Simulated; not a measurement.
# Simulated STM of Mo(110)-(rectangular two-atom cell)-Sb, longbridge site, part 3 of 3

Aim: Tersoff-Hamann images and vacuum spectra of Mo(110)-(rectangular two-atom cell)-Sb, longbridge site.

Plane-wave DFT, PBE, built-in PAW (the session's first sound run).

So far, work function, upper face (eV): step 2 (relaxation) 4.70; step 3 (band densities for the images) 4.70.

## Step 4: Another functional: hamiltonian.xc = "r2scan"

This step: plane-wave DFT, r2SCAN, built-in PAW; Tersoff-Hamann images, but for the change named below.

The geometry is kept and the functional is r2SCAN; other changes against the main runs: but for the change named below files and cutoff 420 → 500.

File input.yaml:

```yaml
crystal:
  lattice:
    - [4.4547727215, 0.0, 0.0]
    - [0.0, 3.15, 0.0]
    - [0.0, 0.0, 26.2213855392]
  atoms:
    - { symbol: Mo, position: [0.0, 0.0, 0.3241628856] }
    - { symbol: Mo, position: [0.5, 0.5, 0.3241628856] }
    - { symbol: Mo, position: [0.0, 0.5, 0.4091082962] }
    - { symbol: Mo, position: [0.5, 0.0, 0.4091082962] }
    - { symbol: Mo, position: [0.0, 0.0, 0.4936090602] }
    - { symbol: Mo, position: [0.5, 0.5, 0.4953563208] }
    - { symbol: Mo, position: [0.0, 0.5, 0.5767211046] }
    - { symbol: Mo, position: [0.5, 0.0, 0.5811731619] }
    - { symbol: Sb, position: [0.0, 0.0, 0.6640223354] }
kpoints:
  mp_grid: { grid: [14, 20, 1] }
hamiltonian:
  xc: r2scan
scf:
  occupations: { method: fermi_dirac, width: 0.05 }
  convergence: { dr2_threshold: 1.0e-09 }
  n_extra_bands: 20
efield:
  axis: 3
  dipole_correction: true
  ramp_position: 0.97
  ramp_width: 0.06
output:
  band_densities: [{ e_range: [-0.7, 0] }, { e_range: [0, 0.7] }]
  write_potential: true
  write_density: true
  volumetric_format: npy
```

The run is started by

```
> dft run input.yaml --threads 4 --pin off --max-ram 6144MiB --backend cpu --events-out ev --progress --plain --runs-dir out
```

Numbers of over 12 decimals in the logs are rounded to 6 here.

Log:

```text
[...]
Crystal: 9 atoms, lattice volume = 367.952 Å³
Basis set: ecut = 500 eV, 9253 PW (Γ), exchange–correlation on 144×96×768 points (64 copies of the dense FFT grid, shifted against one another)
Bands: 84, of which v1, the nominal top of the filled ones, is band 64 counted from 1 (63 counted from 0)
Symmetry: 4 space group operations
[...]
k-points: 88 of 280
[...]
SCF iter   1: F=—  HF=-46236.583628 eV  |F-HF|=—  |Δ(HF+E_count)|=         —  Δρ=9.61e-3  dr2=5.54e0  dr2_τ=1.77e-1  ethr=1.77e-3  p=0.093 e·Å  D=4.55e-2 V/Å  ΔV_dip=-1.19 eV  dr2_dipole=3.33e0  V_vac-E_F(+/−)=3.69/4.88 eV  ⟨swp⟩=8.3  Hψ=34367  notcnv=0  defer=143
[...]
SCF iter  13: F=-46236.399779 eV  HF=-46236.399779 eV  |F-HF|=5.82e-11  |Δ(HF+E_count)|=   2.77e-9  Δρ=3.22e-7  dr2=8.06e-10  dr2_τ=1.52e-10  ethr=1.00e-12  p=-0.017 e·Å  D=-8.41e-3 V/Å  ΔV_dip=0.22 eV  dr2_dipole=9.70e-13  V_vac-E_F(+/−)=4.90/4.68 eV  ⟨swp⟩=12.8  Hψ=26469  notcnv=0
SCF 1 converged in 13 iterations: F = -46236.399779 eV  dr2 = 8.06e-10
[...]
SCF converged after 13 iterations
Free energy (F): -46236.399779 eV
[...]
Internal energy: -46236.357665 eV  (E = F + TS)
E sigma→0 (E₀):  -46236.378722 eV
Entropy (-TS):   -0.042114 eV (-4.679 meV/atom)
Fermi energy:    5.182984 eV
Dipole field:    D = -0.008408 V/Å  (p = -0.017098 e·Å, saw-weighted, corrected)
Work function:   Φ+ = 4.9041 eV   Φ− = 4.6836 eV
[...]
--- Band table (eV; the first three rows and the last of 88) ---
  k-point 0: bands = [... 60 lower, 4.5692, 5.5304, 5.5802, 5.8149, 5.9153, 6.3246, 6.5084, 6.5461, ... 16 higher]
  k-point 1: bands = [... 60 lower, 4.4967, 5.2317, 5.7036, 5.7557, 6.0915, 6.3486, 6.4661, 6.5613, ... 16 higher]
  k-point 2: bands = [... 60 lower, 4.4808, 4.8125, 5.5314, 5.8918, 6.2079, 6.3429, 6.4270, 6.5632, ... 16 higher]
  k-point 87: bands = [... 60 lower, 5.2306, 6.0048, 6.3657, 6.5440, 6.7597, 6.8074, 6.8343, 6.8586, ... 16 higher]
--- Band densities, each state counted as filled ---
  window                                       electrons  max residual (eV)  cut levels
  e_range: [-0.7, 0]                            4.257143             4.4e-6           0
  e_range: [0, 0.7]                             5.200000             3.4e-4           0
```

Elapsed: 2.6 min, on 4 threads of Intel Xeon Platinum 8375C at 2.90GHz (Ice Lake), shared host; peak memory 4.1 GiB.

This step gave:

* energy at zero smearing: -46236.3787 eV
* work function, upper face: 4.904 eV
* work function, lower face: 4.684 eV
* dipole along the normal: -0.01710 e·Å
* decay constant at -0.7 V: 1.336 Å⁻¹
* decay constant at +0.7 V: 1.210 Å⁻¹
* step between the vacuum levels: 0.2205 eV

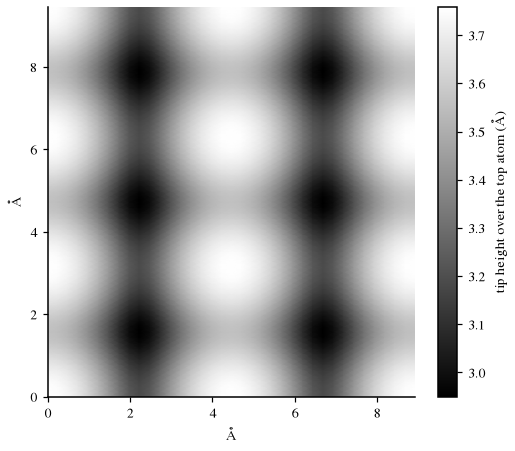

Tip height over the top atom over a1 and a2. Constant current at the density 2.135e-05 e/Å^3, sample bias -0.7 V. The cell is repeated, with its origin at the lower left corner.

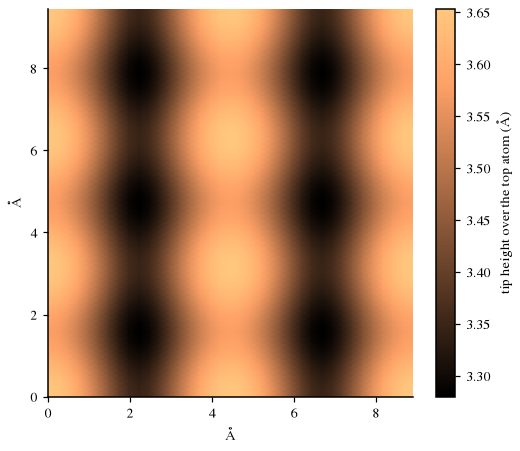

Tip height over the top atom over a1 and a2. Constant current at the density 1.118e-05 e/Å^3, sample bias +0.7 V. The cell is repeated, with its origin at the lower left corner.

The work function comes to 4.90 eV, +0.21 eV from the first level.

## Step 5: Another functional: hamiltonian.xc = "lda"

This step: plane-wave DFT, LDA, built-in PAW; Tersoff-Hamann images, but for the change named below.

The geometry is kept and the functional is LDA; other changes against the main runs: but for the change named below files.

Changes to input.yaml since step 4:

```diff
@@ -18,3 +18,3 @@
 hamiltonian:
-  xc: r2scan
+  xc: lda
 scf:
```

Log:

```text
[...]
Crystal: 9 atoms, lattice volume = 367.952 Å³
Basis set: ecut = 420 eV, 7203 PW (Γ)
Bands: 84, of which v1, the nominal top of the filled ones, is band 64 counted from 1 (63 counted from 0)
Symmetry: 4 space group operations
[...]
k-points: 88 of 280
[...]
SCF iter   1: F=—  HF=-45074.759362 eV  |F-HF|=—  |Δ(HF+E_count)|=         —  Δρ=8.21e-3  dr2=5.56e0  ethr=1.77e-3  p=0.093 e·Å  D=4.55e-2 V/Å  ΔV_dip=-1.19 eV  dr2_dipole=3.31e0  V_vac-E_F(+/−)=3.99/5.18 eV  ⟨swp⟩=8.5  Hψ=34304  notcnv=0  defer=132
[...]
SCF iter  12: F=-45074.582560 eV  HF=-45074.582560 eV  |F-HF|=1.60e-10  |Δ(HF+E_count)|=  5.82e-11  Δρ=2.11e-7  dr2=2.94e-10  ethr=1.00e-12  p=-0.001 e·Å  D=-4.46e-4 V/Å  ΔV_dip=0.01 eV  dr2_dipole=1.09e-11  V_vac-E_F(+/−)=4.94/4.93 eV  ⟨swp⟩=13.1  Hψ=24706  notcnv=0
SCF 1 converged in 12 iterations: F = -45074.582560 eV  dr2 = 2.94e-10
[...]
SCF converged after 12 iterations
Free energy (F): -45074.582560 eV
[...]
Internal energy: -45074.531507 eV  (E = F + TS)
E sigma→0 (E₀):  -45074.557034 eV
Entropy (-TS):   -0.051053 eV (-5.673 meV/atom)
Fermi energy:    5.006322 eV
Dipole field:    D = -0.000443 V/Å  (p = -0.000901 e·Å, saw-weighted, corrected)
Work function:   Φ+ = 4.9385 eV   Φ− = 4.9269 eV
[...]
--- Band table (eV; the first three rows and the last of 88) ---
  k-point 0: bands = [... 60 lower, 4.4567, 5.3402, 5.3450, 5.6098, 5.7461, 6.0426, 6.1588, 6.1968, ... 16 higher]
  k-point 1: bands = [... 60 lower, 4.3911, 5.0360, 5.5025, 5.5926, 5.8629, 6.0835, 6.1414, 6.1974, ... 16 higher]
  k-point 2: bands = [... 60 lower, 4.3457, 4.6453, 5.4149, 5.6683, 5.9631, 6.0597, 6.1885, 6.2263, ... 16 higher]
  k-point 87: bands = [... 60 lower, 5.0976, 5.7874, 6.1436, 6.3570, 6.4202, 6.4372, 6.4840, 6.5537, ... 16 higher]
--- Band densities, each state counted as filled ---
  window                                       electrons  max residual (eV)  cut levels
  e_range: [-0.7, 0]                            4.650000             4.3e-6           0
  e_range: [0, 0.7]                             6.192857             4.4e-4           0
```

The job ended after 80 s (4 threads; peak memory 2.9 GiB).

Numbers from this step:

```yaml
energy_at_zero_smearing: -45074.5570 eV
work_function_upper_face: 4.939 eV
dipole_along_the_normal: -9.01e-4 e·Å
decay_constant_at_minus_0p7_v: 1.305 Å⁻¹
decay_constant_at_plus_0p7_v: 1.191 Å⁻¹
```

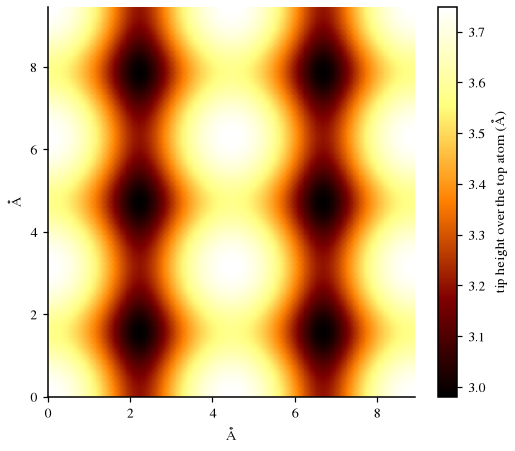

Tip height over the top atom over a1 and a2. Constant current at the density 2.737e-05 e/Å^3, sample bias -0.7 V. The cell is repeated, with its origin at the lower left corner.

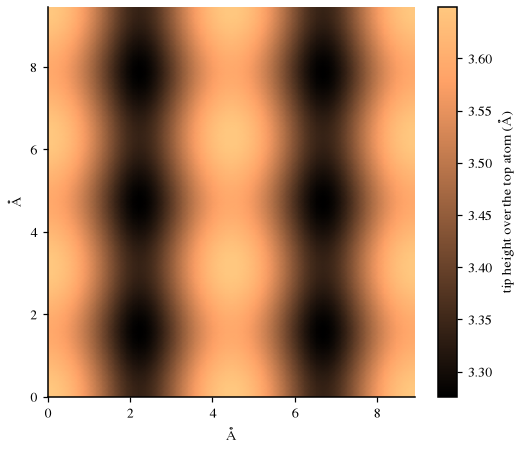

Tip height over the top atom over a1 and a2. Constant current at the density 2.013e-05 e/Å^3, sample bias +0.7 V. The cell is repeated, with its origin at the lower left corner.

The work function comes to 4.94 eV, +0.24 eV from the first level.

## Step 6: The same run with other settings

This step: plane-wave DFT, PBE, built-in PAW; Tersoff-Hamann images.

A run with a changed input: it repeats the earlier run that gave the images with kpoints.mp_grid.grid from [14, 20, 1] to [4, 5, 1]; its output block differs too.

Changes to input.yaml since step 5:

```diff
@@ -16,5 +16,5 @@
 kpoints:
-  mp_grid: { grid: [14, 20, 1] }
+  mp_grid: { grid: [4, 5, 1] }
 hamiltonian:
-  xc: lda
+  xc: pbe
 scf:
```

Log:

```text
[...]
Crystal: 9 atoms, lattice volume = 367.952 Å³
Basis set: ecut = 420 eV, 7203 PW (Γ)
Bands: 84, of which v1, the nominal top of the filled ones, is band 64 counted from 1 (63 counted from 0)
Symmetry: 4 space group operations
[...]
k-points: 9 of 20
[...]
SCF iter   1: F=—  HF=-46129.484045 eV  |F-HF|=—  |Δ(HF+E_count)|=         —  Δρ=7.31e-3  dr2=5.34e0  ethr=1.77e-3  p=0.093 e·Å  D=4.55e-2 V/Å  ΔV_dip=-1.19 eV  dr2_dipole=3.09e0  V_vac-E_F(+/−)=3.71/4.91 eV  ⟨swp⟩=8.1  Hψ=3378  notcnv=0  defer=12
[...]
SCF iter  14: F=-46129.306888 eV  HF=-46129.306888 eV  |F-HF|=1.46e-11  |Δ(HF+E_count)|=  7.28e-10  Δρ=1.28e-7  dr2=9.26e-11  ethr=1.00e-12  p=-0.011 e·Å  D=-5.55e-3 V/Å  ΔV_dip=0.15 eV  dr2_dipole=2.61e-15  V_vac-E_F(+/−)=4.73/4.59 eV  ⟨swp⟩=12.6  Hψ=2201  notcnv=0
SCF 1 converged in 14 iterations: F = -46129.306888 eV  dr2 = 9.26e-11
[...]
SCF converged after 14 iterations
Free energy (F): -46129.306888 eV
[...]
Internal energy: -46129.252995 eV  (E = F + TS)
E sigma→0 (E₀):  -46129.279941 eV
Entropy (-TS):   -0.053893 eV (-5.988 meV/atom)
Fermi energy:    5.292984 eV
Dipole field:    D = -0.005554 V/Å  (p = -0.011295 e·Å, saw-weighted, corrected)
Work function:   Φ+ = 4.7310 eV   Φ− = 4.5854 eV
[...]
--- Band table (eV; the first three rows and the last of 9) ---
  k-point 0: bands = [... 60 lower, 4.7249, 5.6059, 5.6175, 5.8633, 5.9957, 6.3151, 6.4392, 6.4752, ... 16 higher]
  k-point 1: bands = [... 60 lower, 4.5014, 4.7688, 5.2126, 5.4452, 5.8952, 6.1198, 6.4367, 6.6826, ... 16 higher]
  k-point 2: bands = [... 60 lower, 3.9222, 4.1741, 4.5164, 4.6657, 4.7816, 5.6105, 5.6175, 5.8006, ... 16 higher]
  k-point 8: bands = [... 60 lower, 4.9177, 5.4910, 5.8071, 6.0599, 6.5290, 6.5465, 6.5918, 6.7643, ... 16 higher]
--- Band densities, each state counted as filled ---
  window                                       electrons  max residual (eV)  cut levels
  e_range: [-0.7, 0]                            4.600000             2.5e-6           0
  e_range: [0, 0.7]                             6.600000             3.1e-4           0
```

Wall time 8.9 s (4 threads); peak memory 1.1 GiB; 33 s of CPU time.

| quantity | this run | earlier run | difference |
| --- | --- | --- | --- |
| work function, upper face (eV) | 4.731 | 4.698 | 0.033 |
| work function, lower face (eV) | 4.585 | 4.633 | -0.047 |
| dipole along the normal (e·Å) | -0.01129 | -0.005055 | -0.0062 |
| decay constant at -0.7 V (Å⁻¹) | 1.259 | 1.269 | -0.010 |
| corrugation at -0.7 V, setpoint from 3.5 Å (Å) | 0.7882 | 0.8015 | -0.013 |
| decay constant at +0.7 V (Å⁻¹) | 1.155 | 1.153 | 0.0021 |
| corrugation at +0.7 V, setpoint from 3.5 Å (Å) | 0.2966 | 0.4112 | -0.11 |

What moves beyond 0.01 in its unit (for the dipole 0.5 % and 5e-5 e·Å, for corrugations under 0.1 Å a tenth of their size): dipole along the normal (-0.00624 e·Å), corrugation at +0.7 V, setpoint from 3.5 Å (-0.115 Å), work function, lower face (-0.0474 eV), work function, upper face (+0.033 eV) and corrugation at -0.7 V, setpoint from 3.5 Å (-0.0133 Å), among others.

The change shows in the results, which are not taken further.

## Step 7: The same run with other settings: basis.ecutwfc = "51.4 Ry"

Another changed input: it repeats the earlier run that gave the images with basis.ecutwfc to 51.4 Ry; its output block differs too.

Changes to input.yaml since step 6:

```diff
@@ -16,3 +16,3 @@
 kpoints:
-  mp_grid: { grid: [4, 5, 1] }
+  mp_grid: { grid: [14, 20, 1] }
 hamiltonian:
@@ -33 +33,3 @@
   volumetric_format: npy
+basis:
+  ecutwfc: "51.4 Ry"
```

Log:

```text
[...]
Crystal: 9 atoms, lattice volume = 367.952 Å³
Basis set: ecut = 699.332627 eV, 15471 PW (Γ)
Bands: 84, of which v1, the nominal top of the filled ones, is band 64 counted from 1 (63 counted from 0)
Symmetry: 4 space group operations
[...]
k-points: 88 of 280
[...]
SCF iter   1: F=—  HF=-46129.595550 eV  |F-HF|=—  |Δ(HF+E_count)|=         —  Δρ=6.83e-3  dr2=5.20e0  ethr=1.77e-3  p=0.093 e·Å  D=4.55e-2 V/Å  ΔV_dip=-1.19 eV  dr2_dipole=3.13e0  V_vac-E_F(+/−)=3.70/4.89 eV  ⟨swp⟩=8.4  Hψ=34005  notcnv=0  defer=148
[...]
SCF iter  12: F=-46129.436479 eV  HF=-46129.436479 eV  |F-HF|=8.00e-11  |Δ(HF+E_count)|=   1.59e-9  Δρ=3.26e-7  dr2=8.23e-10  ethr=1.00e-12  p=-0.005 e·Å  D=-2.49e-3 V/Å  ΔV_dip=0.07 eV  dr2_dipole=3.07e-12  V_vac-E_F(+/−)=4.70/4.63 eV  ⟨swp⟩=11.6  Hψ=31071  notcnv=0
SCF 1 converged in 12 iterations: F = -46129.436479 eV  dr2 = 8.23e-10
[...]
SCF converged after 12 iterations
Free energy (F): -46129.436479 eV
[...]
Internal energy: -46129.386623 eV  (E = F + TS)
E sigma→0 (E₀):  -46129.411551 eV
Entropy (-TS):   -0.049856 eV (-5.540 meV/atom)
Fermi energy:    5.284422 eV
Dipole field:    D = -0.002490 V/Å  (p = -0.005063 e·Å, saw-weighted, corrected)
Work function:   Φ+ = 4.6981 eV   Φ− = 4.6328 eV
[...]
--- Band table (eV; the first three rows and the last of 88) ---
  k-point 0: bands = [... 60 lower, 4.7319, 5.6190, 5.6277, 5.8835, 6.0189, 6.3334, 6.4622, 6.4860, ... 16 higher]
  k-point 1: bands = [... 60 lower, 4.6646, 5.3171, 5.7789, 5.8634, 6.1400, 6.3712, 6.4312, 6.4984, ... 16 higher]
  k-point 2: bands = [... 60 lower, 4.6149, 4.9250, 5.6769, 5.9473, 6.2395, 6.3474, 6.4669, 6.5236, ... 16 higher]
  k-point 87: bands = [... 60 lower, 5.3649, 6.0609, 6.4210, 6.6299, 6.7120, 6.7412, 6.7750, 6.8372, ... 16 higher]
--- Band densities, each state counted as filled ---
  window                                       electrons  max residual (eV)  cut levels
  e_range: [-0.7, 0]                            4.692857             4.9e-6           0
  e_range: [0, 0.7]                             6.007143             4.7e-4           0
```

Elapsed: 2.8 min, on 4 threads; peak memory 5.8 GiB; 11 min of CPU time.

Numbers from this step:

```yaml
energy_at_zero_smearing: -46129.4116 eV
work_function_upper_face: 4.698 eV
work_function_lower_face: 4.633 eV
dipole_along_the_normal: -0.005063 e·Å
decay_constant_at_minus_0p7_v: 1.268 Å⁻¹
decay_constant_at_plus_0p7_v: 1.152 Å⁻¹
step_between_the_vacuum_levels: 0.06529 eV
```

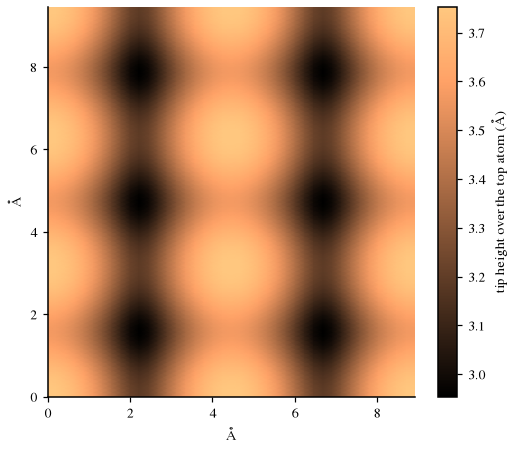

Tip height over the top atom over a1 and a2. Constant current at the density 3.029e-05 e/Å^3, sample bias -0.7 V. The cell is repeated, with its origin at the lower left corner.

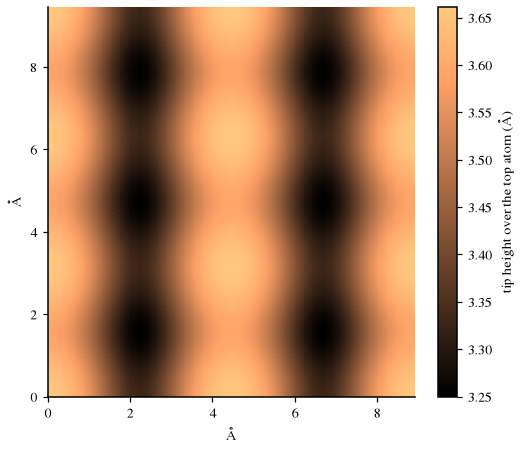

Tip height over the top atom over a1 and a2. Constant current at the density 2.071e-05 e/Å^3, sample bias +0.7 V. The cell is repeated, with its origin at the lower left corner.

| quantity | this run | earlier run | difference |
| --- | --- | --- | --- |
| work function, upper face (eV) | 4.698 | 4.698 | 1.5e-4 |
| work function, lower face (eV) | 4.633 | 4.633 | 5.1e-5 |
| dipole along the normal (e·Å) | -0.005063 | -0.005055 | -8.0e-6 |
| decay constant at -0.7 V (Å⁻¹) | 1.268 | 1.269 | -8.3e-4 |
| corrugation at -0.7 V, setpoint from 3.5 Å (Å) | 0.8033 | 0.8015 | 0.0019 |
| decay constant at +0.7 V (Å⁻¹) | 1.152 | 1.153 | -9.1e-4 |
| corrugation at +0.7 V, setpoint from 3.5 Å (Å) | 0.4144 | 0.4112 | 0.0032 |

Nothing in the table moves by 0.01 in its unit (for the dipole 0.5 % and 5e-5 e·Å).

## Step 8: Summary of results

```json
{
  "work function": "4.70 eV",
  "filled states, sample bias -0.2 V, setpoint the mean density at 3.5 Å": "corrugation 0.92 Å, highest over Sb",
  "filled states, sample bias -0.7 V, setpoint the mean density at 3.5 Å": "corrugation 0.80 Å, highest over Sb",
  "filled states, sample bias -1.5 V, setpoint the mean density at 3.5 Å": "corrugation 0.68 Å, highest over Sb",
  "empty states, sample bias +0.2 V, setpoint the mean density at 3.5 Å": "corrugation 0.44 Å, highest over Sb",
  "empty states, sample bias +0.7 V, setpoint the mean density at 3.5 Å": "corrugation 0.41 Å, highest over Sb",
  "empty states, sample bias +1.5 V, setpoint the mean density at 3.5 Å": "corrugation 0.39 Å, highest over Sb"
}
```

What this shows: The bright spots lie over Sb in the filled states and over Sb in the empty states, with corrugations from 0.39 to 0.92 Å. Between 3 and 5 Å the density falls as exp(−2κz) with κ from 1.10 to 1.29 Å⁻¹, so the current drops by a factor of 9.0 to 13 per ångström. The Tersoff-Hamann model takes an s-wave tip and leaves out forces between tip and sample. The in-plane cell was held at the value typed in, not relaxed. Spin-orbit coupling is left out, which matters for the bands of elements this heavy.

[Logs are printed without paths, hosts, clocks, repeated set-up lines and the standing remarks that a program may print on its own settings, such as how far it seeks lower states.]

[Hosts, paths, dates, database ids (printed as entryN), source tags and the programs' standing remarks are cut or masked in the printed files.]
